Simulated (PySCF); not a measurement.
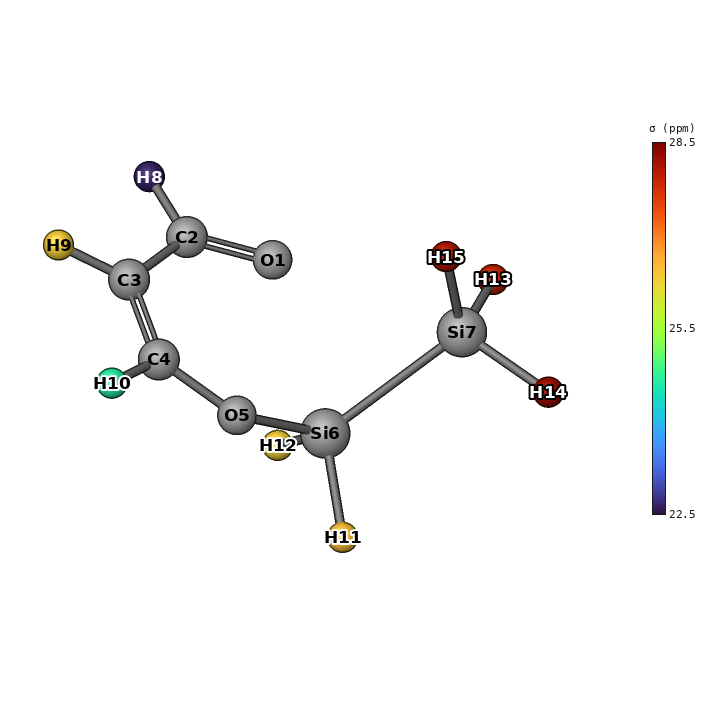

Atoms are coloured by their isotropic NMR shieldings (H only, the others grey). Computed geometry: GFN2-xTB optimisation. No frequency run is at hand to confirm it as a minimum. Properties computed with GIAO PBE0/pcSseg-1 NMR shielding, non-relativistic, gas phase (PySCF 2.14.0).

Give the isotropic NMR shieldings of the H atoms atom by atom.

| atom | σ (ppm) |
| --- | --- |
| H8 | 22.65 |
| H9 | 26.31 |
| H10 | 24.67 |
| H11 | 26.42 |
| H12 | 26.29 |
| H13 | 27.90 |
| H14 | 28.25 |
| H15 | 28.08 |

The geometry is semi-empirical. Around Si such bond lengths and angles can be off by a tenth of an ångström or more and by several degrees, and values that hang on the shape move with them.

The PBE0/pcSseg-1 NMR shielding run behind this (15 atoms in its input) took 46 s (wall time) on one thread of Arm Neoverse N1, with a peak memory of 0.78 GiB. The host was shared with other jobs.
